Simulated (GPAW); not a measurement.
# GaBi (honeycomb monolayer): G0W0 on several meshes in GPAW

Aim: the GW shift of GaBi (honeycomb monolayer) against the k mesh.

Program: GPAW 26.7.0. Level of theory: LDA and many-body steps on it, plane waves. Results are calculated unless marked as measured.

### Step 1. Set-up

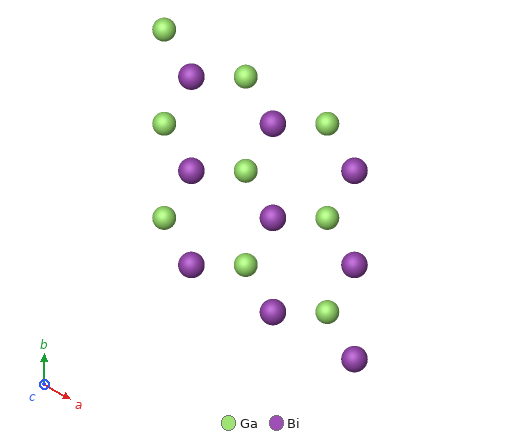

The cell as given, from above (gallium green, bismuth purple). 3×3×1 cells are drawn.

The cell holds 2 atoms: 1 Ga and 1 Bi. Its edges and angles: a = 4.394 Å, b = 4.394 Å, c = 11.400 Å, α = 90.0°, β = 90.0°, γ = 120.0°. Vacuum lies along c.

Coordinates:

```xyz
2
Lattice="4.3943 0.0000 0.0000 -2.1972 3.8056 0.0000 0.0000 0.0000 11.4000" Properties=species:S:1:pos:R:3
Ga    0.0000    2.5371    5.3221
Bi    2.1972    1.2685    6.0778
```

The structure was relaxed with LDA. The runs that relaxed it are not among those shown. Spin-orbit coupling is left out unless a step names it.

### Step 2. Empty states on the mesh, 6×6×1 mesh, 319 bands

This step: GPAW 26.7.0; DFT, LDA, plane waves, PAW.

The sums over transitions need many empty states on a uniform mesh; this step solves for them.

Contents of run.py:

```python
import json
import numpy as np
from gpaw.mpi import world
from gpaw import GPAW

calc = GPAW('gs.gpw').fixed_density(kpts={'size': (6, 6, 1), 'gamma': True},
    parallel={'domain': 1, 'band': 1},
    txt='nscf.txt')
calc.diagonalize_full_hamiltonian(nbands=319)
calc.write('full.gpw', mode='all')
res = {}
kpts = calc.get_ibz_k_points()
res['kpts'] = kpts
res['eigenvalues'] = [calc.get_eigenvalues(kpt=k) for k in range(len(kpts))]
res['n_electrons'] = calc.get_number_of_electrons()

if world.rank == 0:
    with open('result.json', 'w') as f:
        json.dump(res, f, default=lambda x: x.tolist())
```

Started as:

```
$ mpirun -n 4 gpaw python run.py
```

Numbers of over 12 decimals in the logs are rounded to 6 here.

Output:

```text
Diagonalizing LCAO Hamiltonian
Converting LCAO to pw mode
convergence criteria:
- Maximum integral of absolute [eigenst]ate change: 4e-08 eV^2 / valence electron
maximum number of iterations: 100

SCF iterations
|iter     |     time |      energy | eigst |  dens |
|iter:   1|  |             | +0.52 |       |
|iter:   2|  |             | -0.35 |       |
|iter:   3|  |             | -1.64 |       |
[...]
|iter:   7|  |             | -6.03 |       |
|iter:   8|  |             | -7.11 |       |
|iter:   9|  |             | -8.04c|       |
SCF steps: 9
  __  _  _
 | _ |_)|_||  |
 |__||  | ||/\| - 26.7.0

Input parameters:
  mode=PW(ecut=450.000000),
  convergence={'density': 1e-06, 'bands': -3},
  gpts=array([24, 24, 56]),
  kpts=MonkhorstPack(size=(6, 6, 1), gamma=True),
  maxiter=100,
  nbands=16,
  occupations=Occupations(name='fermi-dirac', width=0.001, fixmagmom=False),
  parallel={'domain': 1, 'band': 1},
  xc=XC(name='LDA')
Matrix size: 4161x4161
# Writing to full.gpw (mode='all')
  [... matrices ...]

timing:  # [seconds]
  Total: 158.381  # ━━━━━━━━━━━━━━━━━━━━━━━━━━━━━━━━━━━━━━━━━━━━━━━━━━━━━━━━━
```

It took 2.7 min on 4 MPI ranks of Arm Neoverse V1, shared host; peak memory 5.5 GiB; 11 min of CPU time.

This step gave:

```yaml
gap: 0.2021 eV
k_of_the_valence_top: 0, 0, 0
k_of_the_conduction_bottom: 0, 0, 0
least_direct_gap: 0.2021 eV
k_points_computed: 7
lowest_point_of_the_top_converged_band_above_the_valence_top: 79.0970 eV
```

On this mesh the gap is 0.202 eV.

### Step 3. 6×6×1

G0W0 replaces the xc potential by the self-energy, built once from these orbitals. Only a window of levels is corrected, while the sums run over the empty bands that the input names.

This step: G0W0 on LDA, plane waves, PAW.

Contents of run.py:

```python
import json
import numpy as np
from gpaw.mpi import world
from gpaw.response.g0w0 import G0W0

gw = G0W0('full.gpw',
    filename='gw',
    kpts=[0],
    bands=(7, 11),
    ecut=24,
    nbands=50,
    truncation='2D',
    integrate_gamma='sphere',
    q0_correction=True,
    frequencies={'type': 'nonlinear', 'domega0': 0.15, 'omega2': 15.0},
    eta=0.1,
    nblocksmax=True)
gw.calculate()
res = {mode: {k: v for k, v in r.items() if k != 'sigma_eskwn'}
       for mode, r in gw.all_results.items()}

if world.rank == 0:
    with open('result.json', 'w') as f:
        json.dump(res, f, default=lambda x: x.tolist())
```

Started as:

```
$ mpirun -n 4 gpaw python run.py
```

Output:

```text
Using integrator: PointIntegrator
NonLinearFrequencyDescriptor(from 0.000 to 44.423 eV, 134 points)
Nonperiodic BCs:  [False False  True]
Using integrator: PointIntegrator
NonLinearFrequencyDescriptor(from 0.000 to 44.423 eV, 134 points)
Nonperiodic BCs:  [False False  True]
Applying analytical 2D correction to W:
    Evaluating Gamma point contribution to W on a 17x17x1 grid
  ___  _ _ _
 |   || | | |
 | | || | | |
 |__ ||_____|
 |___|

BZ k-points: Symmetries present (total): 6

  [... matrices ...]
36 k-points: 6 x 6 x 1 Monkhorst-Pack grid + [1/12,1/12,0.000000]
7 k-points in the irreducible part of the Brillouin zone
       k-points in crystal coordinates                weights
   0:     0.00000000    0.00000000    0.00000000          1/36
   1:     0.16666667    0.00000000    0.00000000          6/36
   2:     0.33333333   -0.16666667    0.00000000          6/36
   3:     0.33333333    0.00000000    0.00000000          6/36
   4:     0.33333333    0.33333333    0.00000000          2/36
   5:     0.50000000    0.33333333    0.00000000         12/36
   6:     0.50000000    0.50000000    0.00000000          3/36

Distributing spins, k-points and bands (1 x 1 x 4) over 1 process
Number of blocks: 4

Quasi particle states:
k-points (IBZ indices): [0]
Band range: (7, 11)
  [... matrices ...]
Computational parameters:
Plane wave cut-off: 24 eV
Number of bands: 50
Coulomb cutoff: 2D
Broadening: 0.1 eV

fxc modes: GW
Kernel: RPA
Using full-frequency real axis integration
Summing all q:

Calculating screened Coulomb potential
2D Coulomb truncation
NonLinearFrequencyDescriptor(from 0.000 to 44.423 eV, 134 points)
Removing empty qpoint cache files...

Calculating chi0 body with:
    Ground state adapter containing:
    Number of spins: 1
    Number of kpoints: 36
    Number of irreducible kpoints: 7
    Number of completely occupied states: 9
    Number of partially occupied states: 9
    Occupied states memory: 4.4296875 M / cpu

    Linear response parametrization:
    q_c: [1.3877787807814457e-17, 1.3877787807814457e-17, 0.0]
    Number of frequency points: 134
    Planewave cutoff: 24.0
    Number of bands: 50
    Number of planewaves: 51
    Broadening (eta): 0.1
    comm.size: 4
    kncomm.size: 1
    blockcomm.size: 4

    Memory estimate of potentially large arrays:
        chi0_wGG: 1.329552 M / cpu
Integrating chi0 body.

Symmetries of q_c:
    Direct symmetries (Uq -> q): 6
    Indirect symmetries (TUq -> q): 6
In total 12 allowed symmetries.

  [... matrices ...]
7 groups of equivalent kpoints. 80.555556% reduction.

Integral kind: spectral function
Integrating chi0 head and wings.

Symmetries of q_c:
    Direct symmetries (Uq -> q): 6
    Indirect symmetries (TUq -> q): 6
In total 12 allowed symmetries.

  [... matrices ...]
7 groups of equivalent kpoints. 80.555556% reduction.

Integral kind: spectral function wings

Calculating chi0 body with:
    Ground state adapter containing:
    Number of spins: 1
    Number of kpoints: 36
    Number of irreducible kpoints: 7
    Number of completely occupied states: 9
    Number of partially occupied states: 9
    Occupied states memory: 4.4296875 M / cpu

[... the further q-points ...]

Results:
f:      Occupation numbers
eps:     KS-eigenvalues [eV]
vxc:     KS vxc [eV]
exx:     Exact exchange [eV]
sigma:   Self-energies [eV]
dsigma:  Self-energy derivatives
Z:       Renormalization factors
qp:      QP-energies [eV]

k-point 0 (0): (0.000, 0.000, 0.000)                GW
band       f     eps     vxc     exx   sigma  dsigma       Z      qp
                                                                   GW
   7   1.000  -1.861 -14.160 -14.918   1.480  -0.473   0.679  -1.371
   8   1.000  -1.861 -14.160 -14.918   1.480  -0.473   0.679  -1.371
   9   0.000  -1.659 -13.109 -10.001  -1.708  -0.497   0.668  -0.724
  10   0.000   0.739  -6.782  -3.567  -2.724  -0.531   0.653   1.060
```

Elapsed: 22 s, on 4 MPI ranks; peak memory 1.7 GiB.

This step gave:

| Item | Value |
| --- | --- |
| G0W0 gap on the points computed | 0.6476 eV |
| least direct G0W0 gap on the computed points | 0.6476 eV |
| Z at the valence top | 0.6788 |
| Z at the conduction bottom | 0.6681 |
| starting gap on the mesh | 0.2021 eV |
| k of the valence top | 0, 0, 0 |
| k of the conduction bottom | 0, 0, 0 |

The gap on the mesh goes from 0.20 eV to 0.65 eV, a correction of +0.45 eV.

### Step 4. Empty states on the mesh, 9×9×1 mesh, 60 bands

This step: DFT, LDA, plane waves, PAW.

Contents of run.py:

```python
import json
import numpy as np
from gpaw.mpi import world
from gpaw import GPAW

calc = GPAW('gs.gpw').fixed_density(kpts={'size': (9, 9, 1), 'gamma': True},
    nbands=70,
    convergence={'bands': 60},
    txt='nscf.txt')
calc.write('full.gpw', mode='all')
res = {}
kpts = calc.get_ibz_k_points()
res['kpts'] = kpts
res['eigenvalues'] = [calc.get_eigenvalues(kpt=k) for k in range(len(kpts))]
res['n_electrons'] = calc.get_number_of_electrons()

if world.rank == 0:
    with open('result.json', 'w') as f:
        json.dump(res, f, default=lambda x: x.tolist())
```

Started as:

```
$ mpirun -n 4 gpaw python run.py
```

Output:

```text
Diagonalizing LCAO Hamiltonian
Converting LCAO to pw mode
convergence criteria:
- Maximum integral of absolute [eigenst]ate change: 4e-08 eV^2 / valence electron
maximum number of iterations: 100

SCF iterations
|iter     |     time |      energy | eigst |  dens |
|iter:   1|  |             | +3.82 |       |
|iter:   2|  |             | +2.36 |       |
|iter:   3|  |             | +1.15 |       |
[...]
|iter:  10|  |             | -6.48 |       |
|iter:  11|  |             | -6.90 |       |
|iter:  12|  |             | -7.51c|       |
SCF steps: 12
  __  _  _
 | _ |_)|_||  |
 |__||  | ||/\| - 26.7.0

Input parameters:
  mode=PW(ecut=450.000000),
  convergence={'bands': 60},
  gpts=array([24, 24, 56]),
  kpts=MonkhorstPack(size=(9, 9, 1), gamma=True),
  maxiter=100,
  nbands=70,
  occupations=Occupations(name='fermi-dirac', width=0.001, fixmagmom=False),
  parallel={},
  xc=XC(name='LDA')
# Writing to full.gpw (mode='all')
  [... matrices ...]

timing:  # [seconds]
  Total: 0.047  # ━━━━━━━━━━━━━━━━━━━━━━━━━━━━━━━━━━━━━━━━━━━━━━━━━━━━━━━━━━━
```

Elapsed: 20 s, on 4 MPI ranks; peak memory 0.88 GiB; 81 s of CPU time.

This step gave:

```yaml
gap: 0.2021 eV
k_of_the_valence_top: 0, 0, 0
k_of_the_conduction_bottom: 0, 0, 0
least_direct_gap: 0.2021 eV
k_points_computed: 12
lowest_point_of_the_top_converged_band_above_the_valence_top: 23.31 eV
```

On this mesh the gap is 0.202 eV.

### Step 5. 9×9×1

This step: G0W0 on LDA, plane waves, PAW.

Contents of run.py:

```python
import json
import numpy as np
from gpaw.mpi import world
from gpaw.response.g0w0 import G0W0

gw = G0W0('full.gpw',
    filename='gw',
    kpts=[0],
    bands=(7, 11),
    ecut=24,
    nbands=50,
    truncation='2D',
    integrate_gamma='sphere',
    q0_correction=True,
    frequencies={'type': 'nonlinear', 'domega0': 0.15, 'omega2': 15.0},
    eta=0.1,
    nblocksmax=True)
gw.calculate()
res = {mode: {k: v for k, v in r.items() if k != 'sigma_eskwn'}
       for mode, r in gw.all_results.items()}

if world.rank == 0:
    with open('result.json', 'w') as f:
        json.dump(res, f, default=lambda x: x.tolist())
```

Started as:

```
$ mpirun -n 4 gpaw python run.py
```

Output:

```text
Using integrator: PointIntegrator
NonLinearFrequencyDescriptor(from 0.000 to 44.423 eV, 134 points)
Nonperiodic BCs:  [False False  True]
Using integrator: PointIntegrator
NonLinearFrequencyDescriptor(from 0.000 to 44.423 eV, 134 points)
Nonperiodic BCs:  [False False  True]
Applying analytical 2D correction to W:
    Evaluating Gamma point contribution to W on a 11x11x1 grid
  ___  _ _ _
 |   || | | |
 | | || | | |
 |__ ||_____|
 |___|

BZ k-points: Symmetries present (total): 6

  [... matrices ...]
81 k-points: 9 x 9 x 1 Monkhorst-Pack grid
12 k-points in the irreducible part of the Brillouin zone
       k-points in crystal coordinates                weights
   0:     0.00000000    0.00000000    0.00000000          1/81
   1:     0.11111111    0.00000000    0.00000000          6/81
   2:     0.22222222   -0.11111111    0.00000000          6/81
[...]
9:     0.44444444    0.00000000    0.00000000          6/81
          ...
  11:     0.44444444    0.44444444    0.00000000          6/81

Distributing spins, k-points and bands (1 x 1 x 4) over 1 process
Number of blocks: 4

Quasi particle states:
k-points (IBZ indices): [0]
Band range: (7, 11)
  [... matrices ...]
Computational parameters:
Plane wave cut-off: 24 eV
Number of bands: 50
Coulomb cutoff: 2D
Broadening: 0.1 eV

fxc modes: GW
Kernel: RPA
Using full-frequency real axis integration
Summing all q:

Calculating screened Coulomb potential
2D Coulomb truncation
NonLinearFrequencyDescriptor(from 0.000 to 44.423 eV, 134 points)
Removing empty qpoint cache files...

Calculating chi0 body with:
    Ground state adapter containing:
    Number of spins: 1
    Number of kpoints: 81
    Number of irreducible kpoints: 12
    Number of completely occupied states: 9
    Number of partially occupied states: 9
    Occupied states memory: 4.4296875 M / cpu

    Linear response parametrization:
    q_c: [0.0, 0.0, 0.0]
    Number of frequency points: 134
    Planewave cutoff: 24.0
    Number of bands: 50
    Number of planewaves: 51
    Broadening (eta): 0.1
    comm.size: 4
    kncomm.size: 1
    blockcomm.size: 4

    Memory estimate of potentially large arrays:
        chi0_wGG: 1.329552 M / cpu
Integrating chi0 body.

Symmetries of q_c:
    Direct symmetries (Uq -> q): 6
    Indirect symmetries (TUq -> q): 6
In total 12 allowed symmetries.

  [... matrices ...]
12 groups of equivalent kpoints. 85.185185% reduction.

Integral kind: spectral function
Integrating chi0 head and wings.

Symmetries of q_c:
    Direct symmetries (Uq -> q): 6
    Indirect symmetries (TUq -> q): 6
In total 12 allowed symmetries.

  [... matrices ...]
12 groups of equivalent kpoints. 85.185185% reduction.

Integral kind: spectral function wings

Calculating chi0 body with:
    Ground state adapter containing:
    Number of spins: 1
    Number of kpoints: 81
    Number of irreducible kpoints: 12
    Number of completely occupied states: 9
    Number of partially occupied states: 9
    Occupied states memory: 4.4296875 M / cpu

[... the further q-points ...]

Results:
f:      Occupation numbers
eps:     KS-eigenvalues [eV]
vxc:     KS vxc [eV]
exx:     Exact exchange [eV]
sigma:   Self-energies [eV]
dsigma:  Self-energy derivatives
Z:       Renormalization factors
qp:      QP-energies [eV]

k-point 0 (0): (0.000, 0.000, 0.000)                GW
band       f     eps     vxc     exx   sigma  dsigma       Z      qp
                                                                   GW
   7   1.000  -1.861 -14.160 -14.749   1.339  -0.518   0.659  -1.367
   8   1.000  -1.861 -14.160 -14.749   1.339  -0.518   0.659  -1.367
   9   0.000  -1.659 -13.109 -10.282  -1.457  -0.520   0.658  -0.757
  10   0.000   0.739  -6.782  -3.574  -2.685  -0.571   0.637   1.073
```

Run time: 58 s. Hardware: 4 MPI ranks; peak memory 1.6 GiB; 3.9 min of CPU time.

Numbers from this step:

```yaml
g0w0_gap_on_the_points_computed: 0.6099 eV
least_direct_g0w0_gap_on_the_computed_points: 0.6099 eV
z_at_the_valence_top: 0.6586
z_at_the_conduction_bottom: 0.6577
starting_gap_on_the_mesh: 0.2021 eV
k_of_the_valence_top: 0, 0, 0
k_of_the_conduction_bottom: 0, 0, 0
```

Against G0W0 in GPAW (6×6×1 mesh, 50 bands, screening to 24 eV, full frequency, Hilbert transform), the gap moves by −0.038 eV.

### Step 6. Side by side

Times are wall times on 4 MPI ranks of Arm Neoverse V1, shared host, good to a factor of about two.

```
  run   mesh  bands  screening cutoff (eV)  DFT gap (eV)  gap on the mesh (eV)  direct (eV)  time
6×6×1  6×6×1     50                     24         0.202                 0.648        0.648  22 s
9×9×1  9×9×1     50                     24         0.202                 0.610        0.610  58 s
```

### Step 7. Outcome

```
6×6×1        : 0.648 eV
9×9×1        : 0.610 eV
known limits : not at the basis limit; model gap, bands may invert with spin-orbit coupling; no spin-orbit coupling
```

**Reading.** 9×9×1: −0.038 eV against 6×6×1. Bands and cutoff are finite, so the gap is not at the basis limit. The miss can reach some tenths of an eV and take either sign; the mesh is an error of its own. These stock PAW sets were not made for GW; the filled d or f shell of Ga lies in the frozen core, which bears on start and correction. In the G0W0 runs levels were corrected at 1 k point alone, so a gap called «on the mesh» is the least over those, and an edge elsewhere would be missed. Mesh or cutoff lie under what a gap needs, so these runs test behaviour and cost; their gaps are not to be quoted. Where an edge is built on 6p states of lead, bismuth or thallium, scalar-relativistic gaps usually stand too wide, by a few tenths to over one eV. With atoms this heavy and so narrow a gap, spin-orbit coupling can invert the bands. These scalar-relativistic gaps are then model values, not to be set against experiment, and a spin-orbit change taken from DFT can't simply be added.

[Paths, hosts, dates, memory and timing lines, banners, echoed tables and standing remarks are left out of the program output.]

[Logs are printed without paths, hosts, clocks, repeated set-up lines and the standing remarks that a program may print on its own settings, such as how far it seeks lower states.]

[Runs of the session that timed out or met a known fault of the program may be left out.]

[Hosts, paths, dates, database ids (printed as entryN), source tags and the programs' standing remarks are cut or masked in the printed files.]
